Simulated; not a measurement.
# La4Mg5: geometry relaxation

La4Mg5 (slab, 9 atoms in the cell), set up with DFT, PBE, plane waves, PAW.

The input holds or restrains some coordinates. Forces given for the steps count only the free coordinates.

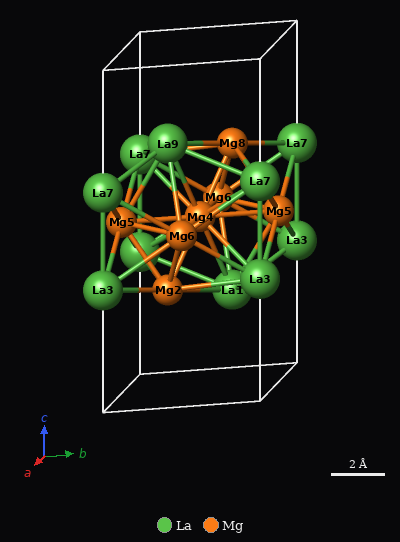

Figure 1. The input geometry (ball-and-stick view of the cell of the calculation, with the vacuum cut short, seen slightly off an axis; atoms are numbered from 1 in the order of the input). An atom can appear more than once, as a periodic image. Near neighbours in the periodic cell (some may lie outside the picture): La has 3 La at 3.80 Å and 6 Mg at 3.64 Å; Mg has 6 La at 3.64 Å and 3 Mg at 3.11 Å; La has 4 La at 3.80 Å and 9 Mg at 3.64 Å; Mg has 6 La at 3.64 Å and 6 Mg at 3.11 Å.

Input:
```yaml
crystal:
  lattice:
    - [6.2133463723, 0.0, 0.0]
    - [-3.1066731861, 5.3809158009, 0.0]
    - [0.0, 0.0, 23.3414700864]
  atoms:
    - { symbol: La, position: [0.3333333333, 0.6666666667, 0.3641587256], spin: 2.0 }
    - { symbol: Mg, position: [0.6666666667, 0.3333333333, 0.3913269805] }
    - { symbol: La, position: [0.0, 0.0, 0.4184952354] }
    - { symbol: Mg, position: [0.5, 0.5, 0.5] }
    - { symbol: Mg, position: [0.5, 0.0, 0.5] }
    - { symbol: Mg, position: [0.0, 0.5, 0.5] }
    - { symbol: La, position: [0.0, 0.0, 0.5815047646] }
    - { symbol: Mg, position: [0.3333333333, 0.6666666667, 0.6086730195] }
    - { symbol: La, position: [0.6666666667, 0.3333333333, 0.6358412744] }
basis:
  ecutwfc: 420
kpoints:
  mp_grid: { grid: [6, 6, 1] }
hamiltonian:
  xc: pbe
scf:
  occupations: { method: gaussian, width: 0.1 }
  max_iter: 75
output:
  forces: true
  eigenvalues: true
relax:
  adjacent_minimum: "off"
  f_tol: 0.03
  max_steps: 70
  constraints: [{ sites: [0, 1, 2] }]
efield:
  axis: 3
  dipole_correction: true
  ramp_width: 0.04
```

Hardware: 4 threads of Arm Neoverse V2, 24 GiB of memory available, shared host.

Launch command:
```bash
dft run input.yaml --threads 4 --pin off --max-ram 10240MiB --backend cpu --events-out ev --progress --plain --runs-dir out
```

Output:
```
Error: inconsistent input (magnetization.spin_polarized): false but per-atom `spin:`, `per_species`, `initial_magnetization`, `magnetic_field`, or `spin_locking` is set
```

What the run reported:

| quantity | value |
| --- | --- |
| outcome | refused by the program |

Diagnosis:

The input was spoiled on purpose: a moment without spin polarisation (`magnetization` and `crystal.atoms[0].spin`). The program refused the input: “inconsistent input (magnetization.spin_polarized): false but per-atom `spin:`, `per_species`, `initial_magnetization`, `magnetic_field`, or `spin_locking` is set”

Time and hardware: the run behind this (9 atoms in its input) lasted 0.02 s of wall time on 4 threads of Arm Neoverse V2. The machine was shared with other jobs. The program was a development build.
